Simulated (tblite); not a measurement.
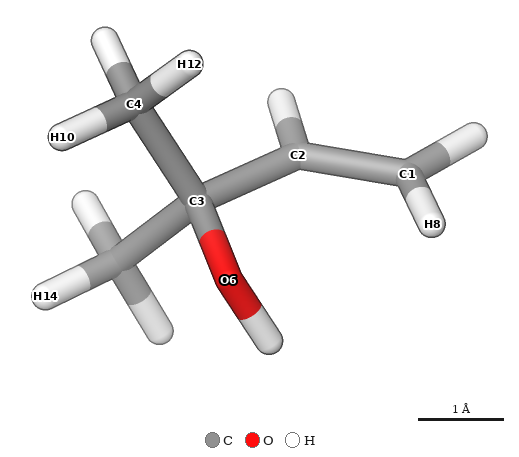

Starting structure of C5H10O. A stick model, seen at a tilt.

Method: GFN2-xTB geometry optimisation, gas phase (tblite).

```xyz
16

C     1.8862   -1.2526    0.2057
C     0.8113   -0.7269   -0.4385
C    -0.1997    0.2196    0.1458
C    -0.0618    1.6100   -0.5076
C    -1.6246   -0.3205   -0.0688
O    -0.0162    0.3790    1.5438
H     2.5592   -1.9177   -0.3117
H     2.1166   -0.9962    1.2416
H     0.6761   -1.0079   -1.4724
H    -0.7821    2.3099   -0.0637
H    -0.2217    1.5668   -1.5843
H     0.9315    2.0164   -0.3072
H    -1.8650   -0.4244   -1.1304
H    -2.3642    0.3441    0.3755
H    -1.7523   -1.2884    0.4052
H    -0.1011   -0.5022    1.9556
```

> What does the optimiser find from here?

After 29 geometry steps the energy has fallen by 8.93 kJ/mol. The largest moves after the best rigid fit, 0.072 Å, are those of H9 and H16. By element the largest moves are H 0.072 Å, C 0.048 Å, O 0.039 Å. Among the contacts that change: C1–C2 1.359 → 1.319 Å, C1–H8 1.092 → 1.078 Å, O6–H16 0.976 → 0.963 Å, C4–H10 1.098 → 1.087 Å. Among the angles between lasting bonds that change: C1–C2–H9 116.9° → 120.8°, C5–C3–O6 107.3° → 110.0°, C3–C2–H9 116.9° → 114.1°.

The structure at the end:

```xyz
16

C     1.8491   -1.2304    0.1857
C     0.8032   -0.7318   -0.4448
C    -0.2051    0.2168    0.1630
C    -0.0511    1.5955   -0.4882
C    -1.6194   -0.3347   -0.0807
O     0.0081    0.4087    1.5493
H     2.5411   -1.8974   -0.2989
H     2.0656   -0.9772    1.2108
H     0.6099   -0.9793   -1.4793
H    -0.7753    2.2819   -0.0577
H    -0.2069    1.5308   -1.5611
H     0.9473    1.9762   -0.2911
H    -1.8197   -0.4175   -1.1453
H    -2.3539    0.3319    0.3654
H    -1.7225   -1.3208    0.3711
H    -0.0781   -0.4436    1.9902
```

The end point in the same view:

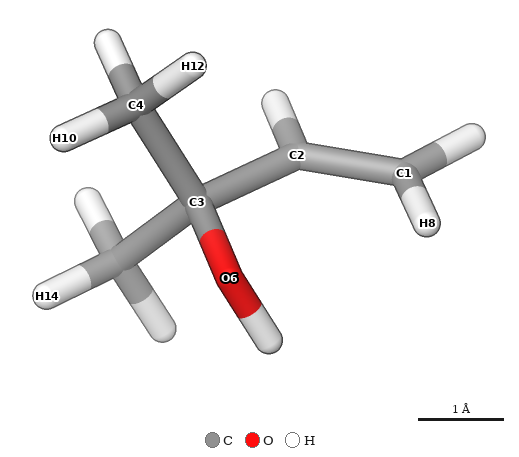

The GFN2-xTB geometry optimisation behind this (16 atoms in its input) needed 0.21 s of wall time on one thread of Arm Neoverse N1, with a peak memory of 0.18 GiB. The host was shared with other jobs.
